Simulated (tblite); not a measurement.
**Geometry relaxation, with input and output: C4H8O3SSi (part 2 of 4)**

The same run, continued: C4H8O3SSi; GFN2-xTB geometry optimisation, gas phase (tblite 0.8.0). It belongs to a series of runs on one base structure; here: H on C replaced by OCOCH3.

Geometry of the input (Å):
```
C  2.8582  0.4544  -0.1999
C  1.8572  -0.4271  0.4617
O  2.2186  -1.4661  1.1083
O  0.5281  -0.0648  0.3590
C  -0.5152  -0.8003  0.9456
C  -1.5512  -1.0030  -0.1787
O  -1.5440  0.1664  -0.9484
Si -2.2185  1.3583  0.1050
S  -1.4842  0.4108  1.9264
H  3.1450  -0.0028  -1.1594
H  3.7292  0.4835  0.4930
H  2.4370  1.4874  -0.3587
H  -0.2735  -1.6895  1.5018
H  -2.5299  -1.0079  0.3636
H  -1.3865  -1.8991  -0.7619
H  -3.6651  1.3400  0.0152
H  -1.6121  2.6719  -0.0847
```

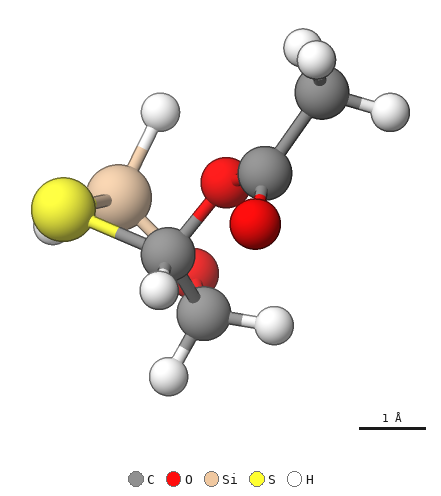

Figure 1. The geometry at step 43 of the log (ball-and-stick view, seen at a tilt).

## Trajectory as extended XYZ, continued
```
17
Properties=species:S:1:pos:R:3:forces:R:3 step=26 energy=-814.01229
C     2.8189    0.3873   -0.1378    0.0240   0.0030   0.0020
C     1.7991   -0.4967    0.5278    0.0930  -0.0070   0.0090
O     2.0185   -1.5101    1.1311   -0.0630   0.0680  -0.0690
O     0.5711    0.0191    0.3366    0.0040  -0.0330  -0.0240
C    -0.5512   -0.6283    0.8989   -0.0050  -0.0170   0.0260
C    -1.4964   -1.0454   -0.2230   -0.0240   0.0580  -0.0240
O    -2.0778    0.0895   -0.7904   -0.0560   0.0590  -0.0220
Si   -2.2717    1.4113    0.1392   -0.0550   0.0380  -0.0500
S    -1.4053    0.5936    1.9315   -0.0030  -0.0280   0.0460
H     3.0999   -0.0450   -1.0981   -0.0310  -0.0180   0.0590
H     3.7108    0.4507    0.4807   -0.0370  -0.0080  -0.0110
H     2.3878    1.3708   -0.3032    0.0680  -0.0070  -0.0020
H    -0.2346   -1.4746    1.5138    0.0180  -0.0050   0.0130
H    -2.2838   -1.6960    0.1683    0.0320  -0.0550   0.0710
H    -0.9394   -1.5776   -1.0004    0.0010   0.0320  -0.0090
H    -3.6727    1.6644    0.4253    0.0490  -0.0270  -0.0360
H    -1.4801    2.4991   -0.4123   -0.0150  -0.0540   0.0210
17
Properties=species:S:1:pos:R:3:forces:R:3 step=28 energy=-814.01505
C     2.8227    0.3882   -0.1363    0.0040  -0.0180   0.0170
C     1.7993   -0.4920    0.5278   -0.0270   0.0260   0.0040
O     2.0103   -1.5090    1.1260    0.0190  -0.0060  -0.0240
O     0.5694    0.0241    0.3401    0.0020   0.0180  -0.0490
C    -0.5542   -0.6270    0.9002    0.0260   0.0190  -0.0130
C    -1.4971   -1.0464   -0.2252   -0.0240   0.0400   0.0140
O    -2.1025    0.0841   -0.7779   -0.0250  -0.0110  -0.0470
Si   -2.2761    1.4155    0.1398   -0.0280  -0.0250   0.0220
S    -1.4114    0.5910    1.9354   -0.0010  -0.0020  -0.0210
H     3.1033   -0.0536   -1.0910   -0.0350  -0.0070  -0.0030
H     3.7160    0.4458    0.4788   -0.0160   0.0000   0.0380
H     2.4010    1.3752   -0.3041    0.0530  -0.0230  -0.0100
H    -0.2333   -1.4712    1.5151    0.0060  -0.0210   0.0090
H    -2.2694   -1.7189    0.1636    0.0430  -0.0030   0.0450
H    -0.9331   -1.5624   -1.0105   -0.0180   0.0640   0.0200
H    -3.6718    1.6780    0.4351    0.0220  -0.0150  -0.0360
H    -1.4803    2.4905   -0.4291   -0.0030  -0.0370   0.0330
17
Properties=species:S:1:pos:R:3:forces:R:3 step=30 energy=-814.01681
C     2.8247    0.3872   -0.1344    0.0080  -0.0080   0.0100
C     1.7981   -0.4882    0.5277   -0.0590   0.0160  -0.0180
O     2.0063   -1.5080    1.1213    0.0320  -0.0370   0.0150
O     0.5684    0.0274    0.3378   -0.0040   0.0320  -0.0120
C    -0.5540   -0.6248    0.9002    0.0050   0.0280  -0.0320
C    -1.4979   -1.0435   -0.2258    0.0040  -0.0170   0.0270
O    -2.1189    0.0804   -0.7742   -0.0080  -0.0430  -0.0010
Si   -2.2814    1.4152    0.1405    0.0240  -0.0550   0.0330
S    -1.4158    0.5890    1.9361    0.0120   0.0170  -0.0310
H     3.1025   -0.0590   -1.0867   -0.0160  -0.0140  -0.0330
H     3.7166    0.4420    0.4811    0.0210  -0.0090   0.0590
H     2.4127    1.3764   -0.3054    0.0160   0.0070  -0.0140
H    -0.2321   -1.4703    1.5158   -0.0040   0.0190  -0.0320
H    -2.2558   -1.7318    0.1645    0.0150   0.0280   0.0210
H    -0.9288   -1.5481   -1.0142   -0.0150   0.0480   0.0020
H    -3.6705    1.6875    0.4403   -0.0440  -0.0050  -0.0240
H    -1.4812    2.4809   -0.4366    0.0130  -0.0090   0.0310
17
Properties=species:S:1:pos:R:3:forces:R:3 step=33 energy=-814.01875
C     2.8278    0.3860   -0.1312    0.0100  -0.0030  -0.0100
C     1.7943   -0.4859    0.5264    0.0400  -0.0140  -0.0080
O     2.0031   -1.5090    1.1162   -0.0260   0.0310  -0.0060
O     0.5672    0.0320    0.3322    0.0130   0.0160   0.0210
C    -0.5533   -0.6199    0.8968   -0.0030   0.0160   0.0000
C    -1.4991   -1.0414   -0.2238    0.0160  -0.0230  -0.0130
O    -2.1341    0.0744   -0.7708   -0.0170  -0.0150   0.0490
Si   -2.2837    1.4109    0.1433   -0.0270   0.0060  -0.0250
S    -1.4152    0.5905    1.9347    0.0210   0.0170   0.0250
H     3.0983   -0.0662   -1.0843    0.0210   0.0110   0.0090
H     3.7187    0.4388    0.4885   -0.0180  -0.0350   0.0050
H     2.4244    1.3782   -0.3074    0.0030  -0.0070  -0.0010
H    -0.2306   -1.4657    1.5123    0.0040   0.0300  -0.0400
H    -2.2439   -1.7393    0.1720   -0.0240   0.0140   0.0010
H    -0.9291   -1.5311   -1.0182    0.0140  -0.0310  -0.0220
H    -3.6738    1.6868    0.4359   -0.0330  -0.0010  -0.0150
H    -1.4782    2.4730   -0.4344    0.0070  -0.0100   0.0320
17
Properties=species:S:1:pos:R:3:forces:R:3 step=35 energy=-814.01982
C     2.8309    0.3849   -0.1299   -0.0010  -0.0020  -0.0120
C     1.7938   -0.4842    0.5247    0.0280  -0.0020   0.0100
O     1.9997   -1.5085    1.1132   -0.0290   0.0230  -0.0080
O     0.5678    0.0377    0.3316    0.0140   0.0080  -0.0060
C    -0.5533   -0.6149    0.8942    0.0150   0.0060   0.0100
C    -1.4990   -1.0431   -0.2232    0.0000   0.0210  -0.0180
O    -2.1459    0.0684   -0.7637   -0.0290   0.0090   0.0060
Si   -2.2864    1.4089    0.1444   -0.0580   0.0290  -0.0060
S    -1.4124    0.5935    1.9356    0.0000   0.0150   0.0120
H     3.0980   -0.0697   -1.0827    0.0460   0.0140   0.0110
H     3.7199    0.4340    0.4935   -0.0240  -0.0350  -0.0200
H     2.4318    1.3785   -0.3087    0.0030  -0.0080   0.0090
H    -0.2294   -1.4602    1.5068    0.0250  -0.0110   0.0060
H    -2.2398   -1.7441    0.1754    0.0050  -0.0030  -0.0120
H    -0.9288   -1.5234   -1.0237    0.0060  -0.0500   0.0060
H    -3.6789    1.6857    0.4314    0.0000  -0.0010  -0.0150
H    -1.4751    2.4684   -0.4310    0.0000  -0.0130   0.0270
17
Properties=species:S:1:pos:R:3:forces:R:3 step=37 energy=-814.02071
C     2.8337    0.3836   -0.1298    0.0010  -0.0030  -0.0060
C     1.7940   -0.4816    0.5231   -0.0290   0.0130   0.0000
O     1.9952   -1.5069    1.1106   -0.0060  -0.0160   0.0100
O     0.5691    0.0442    0.3315   -0.0040   0.0060  -0.0180
C    -0.5524   -0.6098    0.8926    0.0120  -0.0010  -0.0010
C    -1.4981   -1.0435   -0.2239   -0.0110   0.0320   0.0040
O    -2.1604    0.0627   -0.7561   -0.0200   0.0170  -0.0350
Si   -2.2935    1.4081    0.1449   -0.0180   0.0040   0.0280
S    -1.4119    0.5963    1.9370   -0.0130   0.0090  -0.0250
H     3.1022   -0.0721   -1.0807    0.0500   0.0030  -0.0150
H     3.7194    0.4258    0.4973    0.0130  -0.0160  -0.0080
H     2.4401    1.3786   -0.3097   -0.0030   0.0040   0.0120
H    -0.2267   -1.4561    1.5021    0.0300  -0.0150   0.0290
H    -2.2334   -1.7498    0.1761    0.0270  -0.0150  -0.0130
H    -0.9265   -1.5184   -1.0280   -0.0140  -0.0240   0.0310
H    -3.6842    1.6896    0.4296   -0.0150   0.0000  -0.0090
H    -1.4736    2.4613   -0.4287   -0.0010   0.0020   0.0170
17
Properties=species:S:1:pos:R:3:forces:R:3 step=39 energy=-814.02148
C     2.8361    0.3822   -0.1304    0.0110  -0.0110   0.0020
C     1.7933   -0.4795    0.5216   -0.0310   0.0040  -0.0210
O     1.9910   -1.5057    1.1088    0.0040  -0.0140   0.0100
O     0.5698    0.0491    0.3295   -0.0160   0.0000  -0.0100
C    -0.5507   -0.6060    0.8913   -0.0090  -0.0020  -0.0070
C    -1.4979   -1.0411   -0.2242   -0.0090   0.0000   0.0170
O    -2.1716    0.0599   -0.7529    0.0090   0.0120  -0.0270
Si   -2.3009    1.4072    0.1465    0.0210  -0.0150   0.0170
S    -1.4125    0.5990    1.9366   -0.0080  -0.0080  -0.0210
H     3.1094   -0.0734   -1.0801    0.0290   0.0030  -0.0160
H     3.7191    0.4176    0.4999    0.0320   0.0050   0.0030
H     2.4469    1.3793   -0.3098    0.0020  -0.0040   0.0100
H    -0.2222   -1.4538    1.4995    0.0120   0.0200   0.0130
H    -2.2267   -1.7527    0.1772    0.0080  -0.0230   0.0030
H    -0.9267   -1.5174   -1.0282   -0.0130   0.0110   0.0200
H    -3.6905    1.6916    0.4258   -0.0370   0.0030   0.0010
H    -1.4729    2.4558   -0.4232   -0.0050   0.0180   0.0060
17
Properties=species:S:1:pos:R:3:forces:R:3 step=41 energy=-814.02191
C     2.8379    0.3813   -0.1310    0.0100  -0.0120   0.0030
C     1.7922   -0.4792    0.5198    0.0080  -0.0120  -0.0170
O     1.9893   -1.5053    1.1083   -0.0070   0.0090  -0.0060
O     0.5695    0.0504    0.3274   -0.0050  -0.0060  -0.0110
C    -0.5502   -0.6050    0.8904   -0.0110   0.0050  -0.0010
C    -1.4992   -1.0396   -0.2233   -0.0030  -0.0190   0.0060
O    -2.1729    0.0607   -0.7544    0.0240   0.0010   0.0050
Si   -2.3029    1.4065    0.1479   -0.0020   0.0000  -0.0140
S    -1.4120    0.6000    1.9353   -0.0070  -0.0150   0.0120
H     3.1146   -0.0730   -1.0810    0.0090   0.0100   0.0040
H     3.7208    0.4149    0.5009    0.0090   0.0070  -0.0040
H     2.4488    1.3791   -0.3088    0.0150  -0.0170   0.0070
H    -0.2190   -1.4520    1.4993   -0.0040   0.0300   0.0000
H    -2.2259   -1.7520    0.1794   -0.0160  -0.0170   0.0130
H    -0.9303   -1.5193   -1.0259    0.0050   0.0130  -0.0040
H    -3.6954    1.6880    0.4202   -0.0140   0.0030   0.0040
H    -1.4725    2.4565   -0.4165   -0.0120   0.0160   0.0030
17
Properties=species:S:1:pos:R:3:forces:R:3 step=43 energy=-814.02222
C     2.8402    0.3800   -0.1311    0.0040  -0.0010   0.0000
C     1.7918   -0.4793    0.5173    0.0170  -0.0110   0.0020
O     1.9882   -1.5047    1.1075   -0.0110   0.0030  -0.0110
O     0.5689    0.0511    0.3254    0.0090  -0.0070  -0.0200
C    -0.5506   -0.6042    0.8897    0.0040   0.0090   0.0020
C    -1.5007   -1.0400   -0.2220    0.0030  -0.0090  -0.0020
O    -2.1715    0.0613   -0.7552    0.0130  -0.0070   0.0160
Si   -2.3040    1.4062    0.1482   -0.0260   0.0110  -0.0130
S    -1.4123    0.5994    1.9352   -0.0150  -0.0020   0.0150
H     3.1190   -0.0721   -1.0817    0.0020   0.0060   0.0070
H     3.7232    0.4139    0.5013   -0.0090  -0.0020  -0.0030
H     2.4512    1.3779   -0.3078    0.0160  -0.0060   0.0010
H    -0.2172   -1.4491    1.4996   -0.0050   0.0100   0.0050
H    -2.2273   -1.7524    0.1818   -0.0150   0.0010   0.0090
H    -0.9331   -1.5201   -1.0247    0.0160  -0.0020  -0.0130
H    -3.6995    1.6851    0.4162    0.0160  -0.0020   0.0040
H    -1.4733    2.4589   -0.4118   -0.0180   0.0080   0.0020
17
Properties=species:S:1:pos:R:3:forces:R:3 step=46 energy=-814.02250
C     2.8431    0.3783   -0.1313    0.0010   0.0040   0.0000
C     1.7920   -0.4792    0.5145   -0.0040   0.0010   0.0030
O     1.9857   -1.5042    1.1056   -0.0010  -0.0160  -0.0040
O     0.5690    0.0524    0.3217    0.0050  -0.0010  -0.0010
C    -0.5503   -0.6018    0.8891    0.0070   0.0020  -0.0020
C    -1.5007   -1.0412   -0.2210    0.0070   0.0040   0.0000
O    -2.1727    0.0597   -0.7533   -0.0100   0.0010  -0.0060
Si   -2.3088    1.4057    0.1477    0.0060  -0.0050   0.0090
S    -1.4161    0.5983    1.9359   -0.0030   0.0100  -0.0130
H     3.1246   -0.0716   -1.0816   -0.0020  -0.0070  -0.0040
H     3.7246    0.4104    0.5027    0.0010  -0.0060   0.0100
H     2.4577    1.3771   -0.3073    0.0020   0.0110  -0.0030
H    -0.2158   -1.4450    1.4999    0.0020   0.0000   0.0100
H    -2.2266   -1.7542    0.1841    0.0000   0.0070  -0.0010
H    -0.9323   -1.5188   -1.0250    0.0050  -0.0070  -0.0020
H    -3.7031    1.6870    0.4155    0.0030  -0.0070   0.0040
H    -1.4773    2.4592   -0.4093   -0.0170   0.0080  -0.0020
17
Properties=species:S:1:pos:R:3:forces:R:3 step=48 energy=-814.02259
C     2.8439    0.3782   -0.1315    0.0000  -0.0020   0.0040
C     1.7922   -0.4795    0.5139   -0.0010  -0.0010  -0.0040
O     1.9852   -1.5050    1.1047    0.0030  -0.0030  -0.0080
O     0.5695    0.0520    0.3202   -0.0010   0.0040   0.0130
C    -0.5496   -0.6013    0.8889   -0.0020  -0.0020  -0.0010
C    -1.5001   -1.0411   -0.2208    0.0010   0.0020  -0.0030
O    -2.1721    0.0597   -0.7536   -0.0060   0.0030  -0.0090
Si   -2.3100    1.4052    0.1478    0.0110  -0.0050  -0.0010
S    -1.4176    0.5984    1.9352    0.0140   0.0030  -0.0050
H     3.1259   -0.0716   -1.0820   -0.0040  -0.0030   0.0040
H     3.7246    0.4091    0.5038    0.0010  -0.0040   0.0040
H     2.4595    1.3777   -0.3074    0.0030   0.0000   0.0000
H    -0.2154   -1.4442    1.5009    0.0010   0.0070   0.0030
H    -2.2271   -1.7525    0.1852    0.0040   0.0010  -0.0020
H    -0.9320   -1.5199   -1.0246   -0.0020  -0.0030   0.0050
H    -3.7037    1.6864    0.4151   -0.0120  -0.0060   0.0070
H    -1.4802    2.4604   -0.4079   -0.0120   0.0110  -0.0060
17
Properties=species:S:1:pos:R:3:forces:R:3 step=50 energy=-814.02270
C     2.8450    0.3782   -0.1314   -0.0030  -0.0060   0.0050
C     1.7926   -0.4801    0.5130    0.0040  -0.0040  -0.0040
O     1.9851   -1.5064    1.1028    0.0050   0.0060  -0.0130
O     0.5701    0.0518    0.3197   -0.0020   0.0070   0.0130
C    -0.5489   -0.6012    0.8886   -0.0060   0.0000   0.0010
C    -1.5000   -1.0409   -0.2207   -0.0050   0.0010  -0.0050
O    -2.1704    0.0605   -0.7553    0.0090  -0.0020  -0.0020
Si   -2.3099    1.4048    0.1479   -0.0100   0.0050  -0.0150
S    -1.4175    0.5989    1.9341    0.0210   0.0000   0.0090
H     3.1269   -0.0716   -1.0823   -0.0020   0.0010   0.0130
H     3.7251    0.4081    0.5052   -0.0040  -0.0030  -0.0050
H     2.4610    1.3782   -0.3073    0.0060  -0.0110   0.0040
H    -0.2149   -1.4429    1.5025   -0.0010   0.0060  -0.0070
H    -2.2290   -1.7495    0.1867    0.0090  -0.0020  -0.0030
H    -0.9329   -1.5226   -1.0237   -0.0050   0.0010   0.0070
H    -3.7048    1.6829    0.4139   -0.0080  -0.0070   0.0080
H    -1.4845    2.4642   -0.4058   -0.0070   0.0080  -0.0080
17
Properties=species:S:1:pos:R:3:forces:R:3 step=52 energy=-814.02287
C     2.8468    0.3772   -0.1305   -0.0020  -0.0030   0.0010
C     1.7931   -0.4809    0.5111    0.0000   0.0000   0.0040
O     1.9846   -1.5088    1.0984    0.0030   0.0000  -0.0100
O     0.5711    0.0529    0.3199    0.0010   0.0070   0.0010
C    -0.5483   -0.6001    0.8880   -0.0040   0.0070   0.0040
C    -1.4999   -1.0407   -0.2209   -0.0040   0.0020   0.0020
O    -2.1698    0.0607   -0.7570    0.0250  -0.0040   0.0090
Si   -2.3114    1.4044    0.1472   -0.0290   0.0120  -0.0130
S    -1.4157    0.6005    1.9329    0.0070   0.0120   0.0090
H     3.1289   -0.0723   -1.0812    0.0050  -0.0020   0.0070
H     3.7259    0.4052    0.5075   -0.0030  -0.0030  -0.0070
H     2.4654    1.3781   -0.3069    0.0000  -0.0100   0.0080
H    -0.2139   -1.4393    1.5047   -0.0030  -0.0100  -0.0150
H    -2.2297   -1.7475    0.1882    0.0120  -0.0020  -0.0040
H    -0.9336   -1.5253   -1.0227   -0.0060   0.0080   0.0050
H    -3.7078    1.6779    0.4138    0.0040  -0.0100   0.0070
H    -1.4924    2.4701   -0.4044   -0.0050  -0.0040  -0.0100
17
Properties=species:S:1:pos:R:3:forces:R:3 step=54 energy=-814.02310
C     2.8490    0.3753   -0.1290    0.0070   0.0020  -0.0050
C     1.7929   -0.4817    0.5088   -0.0050   0.0050   0.0050
O     1.9829   -1.5123    1.0917   -0.0060  -0.0110  -0.0030
O     0.5722    0.0557    0.3200    0.0030   0.0020  -0.0050
C    -0.5478   -0.5971    0.8874    0.0040   0.0090   0.0080
C    -1.4990   -1.0402   -0.2211    0.0060   0.0050   0.0150
O    -2.1717    0.0596   -0.7571    0.0230   0.0060   0.0100
Si   -2.3164    1.4043    0.1456   -0.0120   0.0040   0.0080
S    -1.4137    0.6041    1.9317   -0.0160   0.0280  -0.0100
H     3.1320   -0.0742   -1.0788    0.0110  -0.0090  -0.0120
H     3.7266    0.3998    0.5105    0.0100  -0.0020   0.0040
H     2.4722    1.3773   -0.3058   -0.0130   0.0020   0.0100
H    -0.2125   -1.4344    1.5058   -0.0050  -0.0230  -0.0160
H    -2.2262   -1.7489    0.1888    0.0030  -0.0020  -0.0010
H    -0.9318   -1.5249   -1.0221   -0.0050   0.0150  -0.0010
H    -3.7124    1.6747    0.4177    0.0030  -0.0140   0.0040
H    -1.5030    2.4749   -0.4062   -0.0080  -0.0170  -0.0100
17
Properties=species:S:1:pos:R:3:forces:R:3 step=57 energy=-814.02373
C     2.8556    0.3697   -0.1257    0.0140  -0.0050  -0.0050
C     1.7922   -0.4843    0.5029    0.0120  -0.0120  -0.0080
O     1.9766   -1.5232    1.0733   -0.0230  -0.0010   0.0040
O     0.5756    0.0628    0.3192    0.0080  -0.0030   0.0120
C    -0.5456   -0.5875    0.8874    0.0100   0.0010   0.0090
C    -1.4948   -1.0374   -0.2194    0.0110   0.0110   0.0090
O    -2.1720    0.0585   -0.7565   -0.0170   0.0220  -0.0080
Si   -2.3318    1.4044    0.1419    0.0360  -0.0160   0.0280
S    -1.4104    0.6194    1.9262   -0.0140   0.0080  -0.0100
H     3.1418   -0.0808   -1.0742    0.0110   0.0060  -0.0150
H     3.7293    0.3852    0.5194    0.0150   0.0050   0.0040
H     2.4867    1.3749   -0.3002   -0.0130   0.0000   0.0030
H    -0.2102   -1.4250    1.5059   -0.0070  -0.0060   0.0010
H    -2.2154   -1.7525    0.1906   -0.0200   0.0130   0.0070
H    -0.9259   -1.5205   -1.0201    0.0070   0.0200  -0.0070
H    -3.7255    1.6641    0.4310   -0.0220  -0.0180  -0.0060
H    -1.5333    2.4841   -0.4138   -0.0100  -0.0230  -0.0200
17
Properties=species:S:1:pos:R:3:forces:R:3 step=59 energy=-814.02421
C     2.8620    0.3659   -0.1240   -0.0020  -0.0120   0.0020
C     1.7934   -0.4873    0.4979    0.0140  -0.0230  -0.0050
O     1.9715   -1.5320    1.0598   -0.0110   0.0010   0.0050
O     0.5792    0.0667    0.3196    0.0090   0.0010   0.0150
C    -0.5429   -0.5814    0.8883    0.0020   0.0000   0.0000
C    -1.4921   -1.0344   -0.2171   -0.0030   0.0150  -0.0130
O    -2.1670    0.0611   -0.7587   -0.0240   0.0070  -0.0070
Si   -2.3398    1.4041    0.1411    0.0020  -0.0030   0.0090
S    -1.4078    0.6314    1.9216    0.0140  -0.0290   0.0280
H     3.1497   -0.0841   -1.0729    0.0120   0.0250   0.0030
H     3.7330    0.3765    0.5259    0.0000   0.0070  -0.0160
H     2.4945    1.3726   -0.2955    0.0040  -0.0160  -0.0020
H    -0.2093   -1.4200    1.5068   -0.0070   0.0140   0.0120
H    -2.2135   -1.7488    0.1941   -0.0110   0.0310   0.0060
H    -0.9248   -1.5196   -1.0175    0.0160   0.0160   0.0000
H    -3.7358    1.6484    0.4362   -0.0140  -0.0170  -0.0090
H    -1.5575    2.4929   -0.4177   -0.0020  -0.0160  -0.0280
```

The GFN2-xTB geometry optimisation behind this (17 atoms in its input) took 1.5 s of wall time on one thread of Arm Neoverse N1, with a peak memory of 0.18 GiB. The host was shared, so the time is rough.
